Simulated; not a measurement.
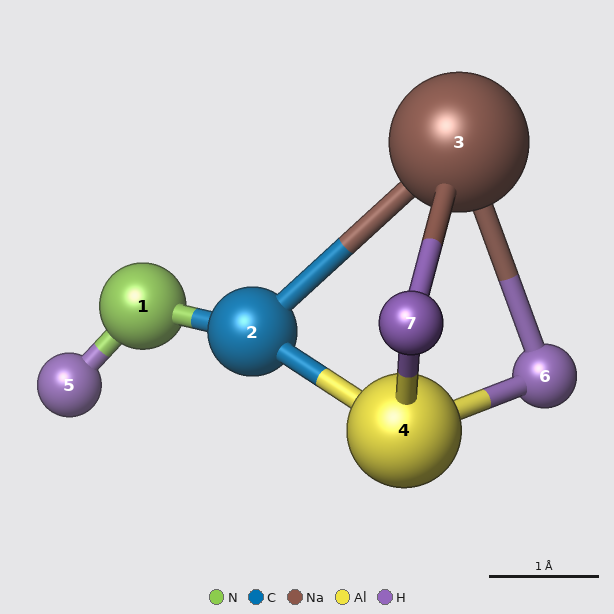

Orthographic view with a scale bar. The computed structure is the end point of a PBE0-D4/def2-TZVP optimisation. No frequency run is at hand to confirm it as a minimum.

Give an XYZ file in the frame of the picture: x to the right, y up, z towards the viewer, origin at the mean of the atomic positions.

```xyz
7
CH3AlNNa
N   -1.70   0.20  -1.01
C   -0.68  -0.04  -0.38
Na   1.23   1.72   0.31
Al   0.72  -0.95   0.62
H   -2.37  -0.53  -1.23
H    2.02  -0.45  -0.26
H    0.78   0.04   1.94
```

The PBE0-D4/def2-TZVP relaxation behind this (7 atoms in its input) needed 77 s of wall time on 2 threads of Arm Neoverse V2. The host was shared with other jobs. The program was a development build.
